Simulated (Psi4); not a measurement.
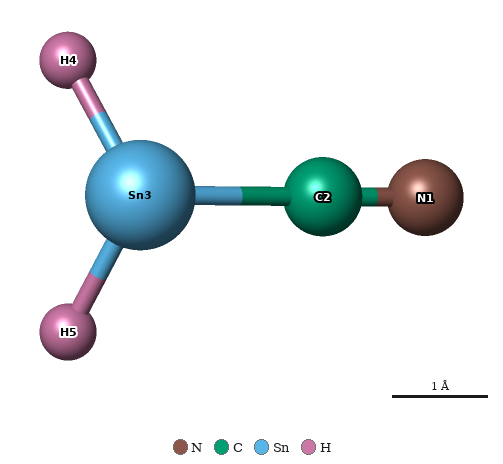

Fig. 1: The structure as given in the input (ball-and-stick view, seen at a tilt; atoms are numbered from 1 in the order of the input). Sticks mark near contacts. Bond lengths as drawn: C–N 1.15 Å, C–Sn 2.12 Å and H–Sn 1.71 Å.

Single-point calculation, with input and output: CH₂NSn

CH₂NSn, multiplicity 2, SMILES N#[C][SnH2], computed with PBE/def2-TZVPP, UKS, core potentials def2 (Psi4 1.11).

The geometry comes from this level: PBE0-D4/def2-TZVP.

Input file (calc.py):
```python
import psi4

psi4.set_memory('1600 MB')
psi4.set_num_threads(1)
psi4.core.set_output_file('output.dat', False)

mol = psi4.geometry("""
0 2
N      0.833800    -1.535700     1.665600
C      0.506000    -0.851500     0.796000
Sn     0.009600     0.331100    -0.886300
H     -1.648500     0.038200    -1.184000
H      0.349000     1.944400    -0.432600
symmetry c1
""")

psi4.set_options({
    'basis': 'def2-TZVPP',
    'reference': 'uks',
    'scf_type': 'df',
    'guess': 'modhuckel',
})

e_tot, wfn = psi4.energy("pbe", molecule=mol, return_wfn=True)
print('E =', round(e_tot, 9))
for k, v in sorted(psi4.core.scalar_variables().items()):
    print(f'{k:45s} {v:18.10f}')
```

Run as:
```bash
python calc.py
```

What the program printed:
```
=> Loading Basis Set <=

    Name: DEF2-TZVPP
    Role: ORBITAL
    Keyword: BASIS

    !!!  WARNING: ECP capability is in beta. Please check occupations closely.  !!!

         ---------------------------------------------------------
                                   SCF
                              UKS Reference
                        1 Threads,   1525 MiB Core
         ---------------------------------------------------------

  ==> Geometry <==

    Molecular point group: c1
    Full point group: C1

    Geometry (in Angstrom), charge = 0, multiplicity = 2:

       Center              X                  Y                   Z               Mass
    ------------   -----------------  -----------------  -----------------  -----------------
         N            0.714890822491    -1.603136112050     2.172783488986    14.003074004430
         C            0.387090822491    -0.918936112050     1.303183488986    12.000000000000
         SN          -0.109309177509     0.263663887950    -0.379116511014   119.902201630000
         H           -1.767409177509    -0.029236112050    -0.676816511014     1.007825032230
         H            0.230090822491     1.876963887950     0.074583488986     1.007825032230

  Running in c1 symmetry.

  Rotational constants: A =      3.10841  B =      0.09820  C =      0.09661 [cm^-1]
  Rotational constants: A =  93187.79463  B =   2944.07152  C =   2896.33817 [MHz]
  Nuclear repulsion =   94.907877767547262

  Charge       = 0
  Multiplicity = 2
  Electrons    = 37
  Nalpha       = 19
  Nbeta        = 18

  ==> Algorithm <==

  SCF Algorithm Type is DF.
  DIIS enabled.
  MOM disabled.
  Fractional occupation disabled.
  Guess Type is MODHUCKEL.
  Energy threshold   = 1.00e-06
  Density threshold  = 1.00e-06
  Integral threshold = 1.00e-12

  ==> Primary Basis <==

  Basis Set: DEF2-TZVPP
    Blend: DEF2-TZVPP
    Number of shells: 50
    Number of basis functions: 140
    Number of Cartesian functions: 161
    Spherical Harmonics?: true
    Max angular momentum: 3

  Core potential: DEF2-TZVPP
    Number of shells: 4
    Number of ECP primitives: 18
    Number of ECP core electrons: 28
    Max angular momentum: 3

  ==> DFT Potential <==

   => LibXC <=

    Version 7.1.2

   => Composite Functional: PBE <=

    PBE GGA Exchange-Correlation Functional

    Deriv               =              1
    GGA                 =           TRUE
    Meta                =          FALSE

    Exchange Hybrid     =          FALSE
    MP2 Hybrid          =          FALSE

   => Exchange Functionals <=

    1.0000     XC_GGA_X_PBE

   => Correlation Functionals <=

    1.0000     XC_GGA_C_PBE

   => LibXC Density Thresholds  <==

    XC_GGA_C_PBE:  1.00E-12
    XC_GGA_X_PBE:  1.00E-15

   => Molecular Quadrature <=

    Radial Scheme          =       TREUTLER
    Pruning Scheme         =           NONE
    Nuclear Scheme         =       TREUTLER

    Blocking Scheme        =         OCTREE
    BS radius alpha        =              1
    Pruning alpha          =              1
    Radial Points          =             75
    Spherical Points       =            302
    Total Points           =         109384
    Total Blocks           =            869
    Max Points             =            256
    Max Functions          =            138
    Weights Tolerance      =       1.00E-15

   => Loading Basis Set <=

    Name: (DEF2-TZVPP AUX)
    Role: JKFIT
    Keyword: DF_BASIS_SCF

  ==> Integral Setup <==

  DFHelper Memory: AOs need 0.063 GiB; user supplied 0.781 GiB.
  SCF_SUBTYPE=INCORE selected. In-core MEM_DF algorithm will be used.
  Using in-core AOs.

  ==> MemDFJK: Density-Fitted J/K Matrices <==

    J tasked:                   Yes
    K tasked:                    No
    wK tasked:                   No
    Memory [MiB]:               799
    Algorithm:                 Core
    Schwarz Cutoff:           1E-12
    Mask sparsity (%):       3.9592
    Fitting Condition:        1E-10

   => Auxiliary Basis Set <=

  Basis Set: (DEF2-TZVPP AUX)
    Blend: DEF2-UNIVERSAL-JKFIT
    Number of shells: 108
    Number of basis functions: 406
    Number of Cartesian functions: 531
    Spherical Harmonics?: true
    Max angular momentum: 5

  Cached 100.0% of DFT collocation blocks in 0.336 [GiB].

  Minimum eigenvalue in the overlap matrix is 5.0680687791E-04.
  Reciprocal condition number of the overlap matrix is 9.1941056418E-05.
    Using symmetric orthogonalization.

  ==> Pre-Iterations <==

 WARNING: Atomic UHF is not converging! Try casting from a smaller basis or call Rob at CCMST.
   -------------------------------------------------------
    Irrep   Nso     Nmo     Nalpha   Nbeta   Ndocc  Nsocc
   -------------------------------------------------------
     A        140     140      19      18      18       1
   -------------------------------------------------------
    Total     140     140      19      18      18       1
   -------------------------------------------------------

  ==> Iterations <==

                           Total Energy        Delta E     RMS |[F,P]|

   @DF-UKS iter   1:  -306.61062334775210   -3.06611e+02   1.35204e-02 DIIS/ADIIS
   @DF-UKS iter   2:  -306.89617394251525   -2.85551e-01   1.10732e-02 DIIS/ADIIS
   @DF-UKS iter   3:  -307.10161755927516   -2.05444e-01   8.36399e-03 DIIS/ADIIS
   @DF-UKS iter   4:  -308.07496379151121   -9.73346e-01   3.15820e-03 DIIS/ADIIS
   @DF-UKS iter   5:  -308.12280302746774   -4.78392e-02   3.18813e-03 DIIS/ADIIS
   @DF-UKS iter   6:  -308.19136469292692   -6.85617e-02   1.50093e-03 DIIS/ADIIS
   @DF-UKS iter   7:  -308.21111573098017   -1.97510e-02   1.76031e-04 DIIS/ADIIS
   @DF-UKS iter   8:  -308.21132664604869   -2.10915e-04   5.61465e-05 DIIS
   @DF-UKS iter   9:  -308.21137192925829   -4.52832e-05   2.23760e-05 DIIS
   @DF-UKS iter  10:  -308.21137891397336   -6.98472e-06   7.36176e-06 DIIS
   @DF-UKS iter  11:  -308.21137974573395   -8.31761e-07   2.90996e-06 DIIS
   @DF-UKS iter  12:  -308.21137992523262   -1.79499e-07   1.35472e-06 DIIS
   @DF-UKS iter  13:  -308.21137996057183   -3.53392e-08   5.08891e-07 DIIS
  Energy and wave function converged.

  ==> Post-Iterations <==

   Electrons on quadrature grid:
      Nalpha   =   19.0000005983 ; deviation = 5.983e-07
      Nbeta    =   18.0000006403 ; deviation = 6.403e-07
      Ntotal   =   37.0000012386 ; deviation = 1.239e-06

   @Spin Contamination Metric:   1.490768354E-03
   @S^2 Expected:                7.500000000E-01
   @S^2 Observed:                7.514907684E-01
   @S   Expected:                5.000000000E-01
   @S   Observed:                5.000000000E-01

    Orbital Energies [Eh]
    ---------------------

    Alpha Occupied:

       1A    -13.984531     2A     -9.909187     3A     -4.929621
       4A     -3.312440     5A     -3.309556     6A     -3.306982
       7A     -0.977129     8A     -0.974989     9A     -0.974907
      10A     -0.971237    11A     -0.970714    12A     -0.823582
      13A     -0.522706    14A     -0.389009    15A     -0.337722
      16A     -0.318629    17A     -0.304947    18A     -0.304083
      19A     -0.220064

    Alpha Virtual:

      20A     -0.049758    21A     -0.047313    22A     -0.040204
      23A      0.000527    24A      0.022375    25A      0.058737
      26A      0.060406    27A      0.067926    28A      0.081964
      29A      0.148872    30A      0.162161    31A      0.180032
      32A      0.239359    33A      0.242242    34A      0.262732
      35A      0.282121    36A      0.284695    37A      0.310483
      38A      0.346406    39A      0.356720    40A      0.384708
      41A      0.457220    42A      0.458784    43A      0.479345
      44A      0.521142    45A      0.545812    46A      0.594846
      47A      0.605346    48A      0.624513    49A      0.631575
      50A      0.662129    51A      0.674976    52A      0.707610
      53A      0.749805    54A      0.785684    55A      0.831989
      56A      0.892685    57A      0.903910    58A      0.932530
      59A      0.951167    60A      0.974732    61A      0.993459
      62A      1.003976    63A      1.016873    64A      1.025033
      65A      1.107541    66A      1.155315    67A      1.166660
      68A      1.192035    69A      1.195681    70A      1.233268
      71A      1.392658    72A      1.399971    73A      1.418909
      74A      1.445656    75A      1.500755    76A      1.634532
      77A      1.661917    78A      1.859668    79A      1.988470
      80A      2.170839    81A      2.182803    82A      2.185998
      83A      2.225368    84A      2.246121    85A      2.264665
      86A      2.266228    87A      2.366345    88A      2.391854
      89A      2.418596    90A      2.471318    91A      2.555072
      92A      2.584975    93A      2.587572    94A      2.713197
      95A      2.733626    96A      2.898481    97A      2.908270
      98A      2.919761    99A      2.934708   100A      3.095134
     101A      3.141645   102A      3.146129   103A      3.153150
     104A      3.191994   105A      3.229491   106A      3.265892
     107A      3.295657   108A      3.308844   109A      3.319044
     110A      3.378426   111A      3.388642   112A      3.419429
     113A      3.632856   114A      3.703407   115A      3.742042
     116A      3.751740   117A      3.834574   118A      3.843843
     119A      3.871944   120A      3.872459   121A      4.094134
     122A      4.353677   123A      4.359761   124A      4.392626
     125A      4.464015   126A      4.498429   127A      4.499878
     128A      4.825025   129A      4.829362   130A      5.336584
     131A      5.370883   132A      5.376234   133A      5.680663
     134A     22.147343   135A     31.656318   136A     36.225504
     137A     36.810796   138A     36.965195   139A     37.067206
     140A    113.494795

    Beta Occupied:

       1A    -13.983273     2A     -9.909051     3A     -4.928284
       4A     -3.309513     5A     -3.308607     6A     -3.306322
       7A     -0.973769     8A     -0.971309     9A     -0.969795
      10A     -0.967879    11A     -0.967844    12A     -0.821228
      13A     -0.511450    14A     -0.382227    15A     -0.330098
      16A     -0.313590    17A     -0.301330    18A     -0.301077

    Beta Virtual:

      19A     -0.179212    20A     -0.040673    21A     -0.039244
      22A     -0.028854    23A      0.009693    24A      0.038170
      25A      0.066863    26A      0.070209    27A      0.080627
      28A      0.104987    29A      0.167049    30A      0.169662
      31A      0.199979    32A      0.246789    33A      0.250804
      34A      0.270929    35A      0.290834    36A      0.291031
      37A      0.318315    38A      0.359741    39A      0.369484
      40A      0.388257    41A      0.459879    42A      0.461464
      43A      0.492038    44A      0.532608    45A      0.565848
      46A      0.604928    47A      0.621883    48A      0.634933
      49A      0.639711    50A      0.667447    51A      0.693897
      52A      0.718687    53A      0.759286    54A      0.800763
      55A      0.848012    56A      0.912080    57A      0.916102
      58A      0.948306    59A      0.968040    60A      0.995666
      61A      1.016866    62A      1.018464    63A      1.034366
      64A      1.042340    65A      1.117924    66A      1.162680
      67A      1.170879    68A      1.196909    69A      1.200433
      70A      1.239000    71A      1.394253    72A      1.401024
      73A      1.428005    74A      1.449160    75A      1.509202
      76A      1.641178    77A      1.665119    78A      1.861508
      79A      1.996194    80A      2.181082    81A      2.191210
      82A      2.197346    83A      2.232423    84A      2.254945
      85A      2.270682    86A      2.275627    87A      2.375120
      88A      2.396784    89A      2.426595    90A      2.483264
      91A      2.567130    92A      2.584987    93A      2.587598
      94A      2.714870    95A      2.736070    96A      2.900557
      97A      2.908763    98A      2.921011    99A      2.937262
     100A      3.106819   101A      3.153299   102A      3.157411
     103A      3.159125   104A      3.203743   105A      3.237670
     106A      3.276586   107A      3.299737   108A      3.311790
     109A      3.331581   110A      3.388329   111A      3.394325
     112A      3.428368   113A      3.645492   114A      3.718930
     115A      3.755434   116A      3.768637   117A      3.847858
     118A      3.855837   119A      3.876805   120A      3.877626
     121A      4.097263   122A      4.361083   123A      4.364718
     124A      4.403220   125A      4.477012   126A      4.502396
     127A      4.503810   128A      4.830255   129A      4.830528
     130A      5.339179   131A      5.374299   132A      5.377213
     133A      5.682814   134A     22.147766   135A     31.657812
     136A     36.226552   137A     36.816709   138A     36.965879
     139A     37.068562   140A    113.495409

    Final Occupation by Irrep:
              A
    DOCC [    18 ]
    SOCC [     1 ]
    NA   [    19 ]
    NB   [    18 ]

  @DF-UKS Final Energy:  -308.21137996057183

   => Energetics <=

    Nuclear Repulsion Energy =             94.9078777675472622
    One-Electron Energy =                -691.0620389106604762
    Two-Electron Energy =                 318.8441691437096779
    DFT Exchange-Correlation Energy =     -30.9013879611682647
    Empirical Dispersion Energy =           0.0000000000000000
    VV10 Nonlocal Energy =                  0.0000000000000000
    Total Energy =                       -308.2113799605718327

  UHF NO Occupations:
  HONO-2 :   17  A 1.9998220
  HONO-1 :   18  A 1.9996989
  HONO-0 :   19  A 1.0000000
  LUNO+0 :   20  A 0.0003011
  LUNO+1 :   21  A 0.0001780
  LUNO+2 :   22  A 0.0001414
  LUNO+3 :   23  A 0.0000633

Computation Completed

Properties will be evaluated at   0.000000,   0.000000,   0.000000 [a0]

Properties computed using the SCF density matrix

 Multipole Moments:

 ------------------------------------------------------------------------------------
     Multipole            Electronic (a.u.)      Nuclear  (a.u.)        Total (a.u.)
 ------------------------------------------------------------------------------------

 L = 1.  Multiply by 2.5417464519 to convert [e a0] to [Debye]
 Dipole X            :         -6.7655344            6.3960812           -0.3694531
 Dipole Y            :         18.0710667          -17.1723876            0.8986791
 Dipole Z            :        -27.9195992           26.6182836           -1.3013156
 Magnitude           :                                                    1.6240511

 ------------------------------------------------------------------------------------

	total time  =          9 seconds =       0.15 minutes
```

Standard output:
```
E = -308.211379961
CURRENT ENERGY                                   -308.2113799606
CURRENT REFERENCE ENERGY                         -308.2113799606
DD SOLVATION ENERGY                                 0.0000000000
DFT FUNCTIONAL TOTAL ENERGY                      -308.2113799606
DFT TOTAL ENERGY                                 -308.2113799606
DFT VV10 ENERGY                                     0.0000000000
DFT XC ENERGY                                     -30.9013879612
GRID ELECTRONS ALPHA                               19.0000005983
GRID ELECTRONS BETA                                18.0000006403
GRID ELECTRONS TOTAL                               37.0000012386
NUCLEAR REPULSION ENERGY                           94.9078777675
ONE-ELECTRON ENERGY                              -691.0620389107
PCM POLARIZATION ENERGY                             0.0000000000
PE ENERGY                                           0.0000000000
SCF ITERATION ENERGY                             -308.2113799606
SCF ITERATIONS                                     13.0000000000
SCF TOTAL ENERGY                                 -308.2113799606
TWO-ELECTRON ENERGY                               318.8441691437
XC GRID RADIAL POINTS                              75.0000000000
XC GRID SPHERICAL POINTS                          302.0000000000
XC GRID TOTAL POINTS                           109384.0000000000
```

Key numbers:

| quantity | value |
| --- | --- |
| outcome | converged |
| total energy | −308.211380 hartree |
| basis functions | 140 |
| ⟨S²⟩ | 0.751 |
| dipole moment | 4.13 D |
| hardware | 1 thread of Intel Xeon (Sapphire Rapids), 16 GiB of memory available, shared host |
| wall time | 10 s |
| peak memory | 0.61 GiB |
